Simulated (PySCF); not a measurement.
NMR shielding calculation, with input and output: C8H14O4

System: C8H14O4.
Method: GIAO OPBE/def2-SVP NMR shielding, non-relativistic, gas phase (PySCF 2.14.0).

The geometry comes from this level: GFN1-xTB. Figures and captions count atoms from 1; the log counts them from 0 in places.

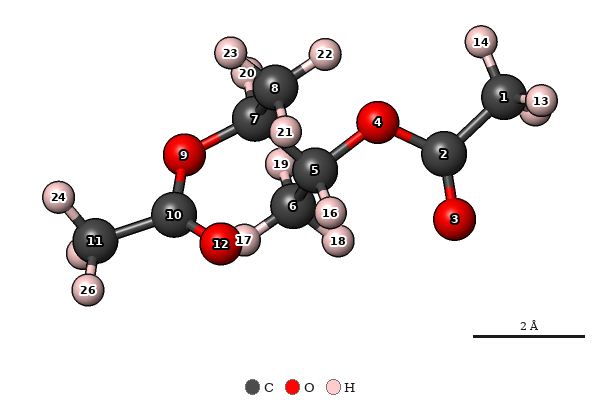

The structure (ball-and-stick view, seen at a tilt; atoms are numbered from 1 in the order of the input). Bond lengths as drawn: C–C 1.51 to 1.54 Å, C–H 1.09 to 1.10 Å and C–O 1.20 to 1.44 Å.

The input
```
{"job": {"xc": "OPBE", "basis": "def2-SVP", "kind": "nmr", "pop": false}, "charge": 0, "multiplicity": 1}
C      3.993413     0.486826     0.482922
C      2.734741    -0.344446     0.523725
O      2.658921    -1.429424     1.031887
O      1.713649     0.280256    -0.070705
C      0.435094    -0.389796    -0.083831
C      0.440349    -1.497290    -1.131538
C     -0.569002     0.730091    -0.416640
C     -0.633430     1.781384     0.688112
O     -1.869311     0.192417    -0.704357
C     -2.544156    -0.486955     0.228003
C     -3.894728    -0.906139    -0.296105
O     -2.134827    -0.735805     1.329319
H      4.270657     0.742473     1.504647
H      3.846390     1.393457    -0.098160
H      4.794919    -0.110683     0.052161
H      0.251144    -0.808977     0.914213
H     -0.539920    -1.968469    -1.173829
H      1.181580    -2.247721    -0.862784
H      0.683709    -1.089562    -2.112605
H     -0.257504     1.202636    -1.358754
H     -0.899089     1.326613     1.640639
H      0.342072     2.256244     0.781948
H     -1.375765     2.537198     0.435132
H     -4.462195    -0.019047    -0.572847
H     -3.761052    -1.519633    -1.185484
H     -4.426706    -1.466629     0.468209
```

The first line tells a small driver script what to run in PySCF; the rest is the geometry in Å.

Run on 1 CPU thread, shared host.

Command:
```bash
OMP_NUM_THREADS=1 python <driver script> task.json out
```

Log
```
coarse grid: 21712 points
cycle   1  E = -613.0334581662  dE =  1.453e+00  |g| = 1.290e+00  |ddm| = 5.352e+00
cycle   2  E = -611.6190455472  dE =  1.414e+00  |g| = 2.881e+00  |ddm| = 4.285e+00
cycle   3  E = -613.2529844800  dE = -1.634e+00  |g| = 7.463e-01  |ddm| = 3.600e+00
cycle   4  E = -613.3690999297  dE = -1.161e-01  |g| = 1.741e-01  |ddm| = 7.682e-01
cycle   5  E = -613.3733723031  dE = -4.272e-03  |g| = 8.623e-02  |ddm| = 1.858e-01
cycle   6  E = -613.3750278676  dE = -1.656e-03  |g| = 1.483e-02  |ddm| = 7.821e-02
cycle   7  E = -613.3750611941  dE = -3.333e-05  |g| = 9.436e-03  |ddm| = 2.017e-02
cycle   8  E = -613.3750775226  dE = -1.633e-05  |g| = 3.160e-03  |ddm| = 9.842e-03
cycle   9  E = -613.3750795255  dE = -2.003e-06  |g| = 7.165e-04  |ddm| = 3.450e-03
final grid: 209704 points
cycle  10  E = -613.4836802140  dE =  8.166e-05  |g| = 4.447e-02  |ddm| = 9.529e-02
cycle  11  E = -613.4824963833  dE =  1.184e-03  |g| = 8.970e-02  |ddm| = 1.074e-01
cycle  12  E = -613.4840298086  dE = -1.533e-03  |g| = 1.246e-02  |ddm| = 7.576e-02
cycle  13  E = -613.4840605639  dE = -3.076e-05  |g| = 1.713e-03  |ddm| = 1.067e-02
cycle  14  E = -613.4840611537  dE = -5.898e-07  |g| = 4.667e-04  |ddm| = 1.962e-03
cycle  15  E = -613.4840612058  dE = -5.216e-08  |g| = 1.169e-04  |ddm| = 6.732e-04
cycle  16  E = -613.4840612081  dE = -2.267e-09  |g| = 6.817e-05  |ddm| = 1.816e-04
cycle  17  E = -613.4840612089  dE = -7.954e-10  |g| = 3.203e-05  |ddm| = 7.817e-05
cycle  18  E = -613.4840612091  dE = -2.060e-10  |g| = 5.618e-06  |ddm| = 3.180e-05
```

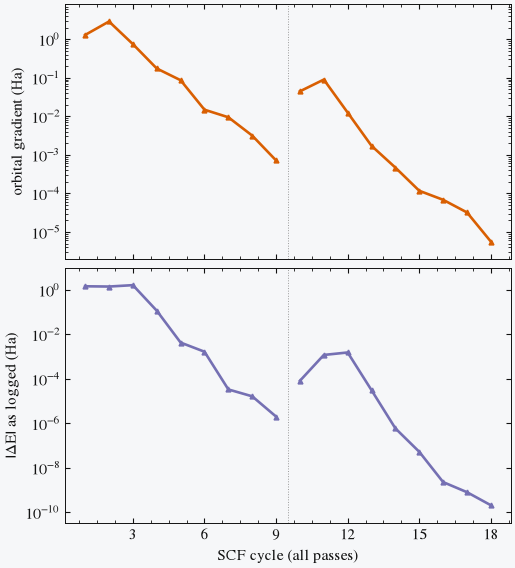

Convergence of the self-consistent field: orbital gradient and size of the energy change against the SCF cycle. The dotted line marks the change from a coarse to the final integration grid. The first 9 cycles use a coarse grid, the final grid takes over at cycle 10, and the field converges after 18 cycles in all.

```
converged SCF energy = -613.4840612091

GIAO shielding tensors (ppm)
atom      isotropic    diamagn.    paramagn.     s11        s22        s33       span
  0 C      175.141     250.872     -75.731    157.041    168.080    200.300     43.259
  1 C       38.034     255.841    -217.808    -46.957     75.635     85.423    132.380
  2 O      -51.818     398.366    -450.184   -309.313   -169.583    323.442    632.755
  3 O      117.067     406.247    -289.179    -21.631    181.662    191.171    212.802
  4 C      123.012     256.582    -133.570     88.192    125.986    154.857     66.665
  5 C      179.076     251.727     -72.651    165.802    176.046    195.379     29.577
  6 C      117.177     255.255    -138.078     86.030    112.544    152.957     66.927
  7 C      179.506     250.763     -71.258    166.165    176.947    195.405     29.240
  8 O      139.810     404.298    -264.488     -3.806    189.644    233.593    237.398
  9 C       37.551     258.298    -220.747    -49.323     76.148     85.827    135.150
 10 C      174.041     250.175     -76.134    152.565    167.842    201.715     49.150
 11 O      -74.751     402.631    -477.381   -341.492   -170.241    287.482    628.974
 12 H       29.792      27.480       2.312     26.924     27.573     34.878      7.954
 13 H       30.005      31.933      -1.927     25.350     30.629     34.037      8.687
 14 H       29.870      25.903       3.967     26.591     27.834     35.185      8.594
 15 H       25.942      39.660     -13.718     22.418     25.695     29.715      7.296
 16 H       30.702      35.363      -4.661     25.166     30.850     36.091     10.925
 17 H       29.777      33.504      -3.727     24.397     29.669     35.265     10.867
 18 H       31.195      34.113      -2.918     28.358     28.383     36.845      8.486
 19 H       27.700      36.501      -8.801     25.823     27.307     29.969      4.146
 20 H       29.430      34.586      -5.156     25.018     29.465     33.807      8.789
 21 H       30.412      34.198      -3.786     24.756     30.432     36.048     11.292
 22 H       30.802      31.689      -0.887     26.704     28.349     37.353     10.649
 23 H       29.710      27.988       1.723     25.884     28.907     34.340      8.456
 24 H       29.736      30.233      -0.497     25.913     29.370     33.925      8.012
 25 H       30.158      27.013       3.145     26.198     28.450     35.826      9.628
```

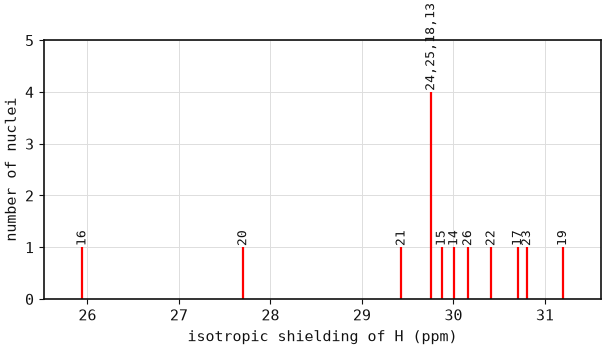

Isotropic shieldings of the hydrogen nuclei in this fixed geometry, labelled by atom number; shielding grows to the right, so chemical shift grows to the left. The least shielded is H16 (25.9 ppm), the most shielded H19 (31.2 ppm).

Summary

| quantity | value |
| --- | --- |
| outcome | converged |
| total energy | −613.484061 hartree |
| HOMO | −6.04 eV |
| LUMO | −0.68 eV |
| dipole moment | 3.01 D |
| isotropic shielding, C | 37.6 to 179.5 ppm |
| isotropic shielding, O | −74.8 to 139.8 ppm |
| isotropic shielding, H | 25.9 to 31.2 ppm |
| wall time | 89 s |
| peak memory | 1.3 GiB |

Hardware used: one thread of Arm Neoverse V1. The machine was shared with other jobs.
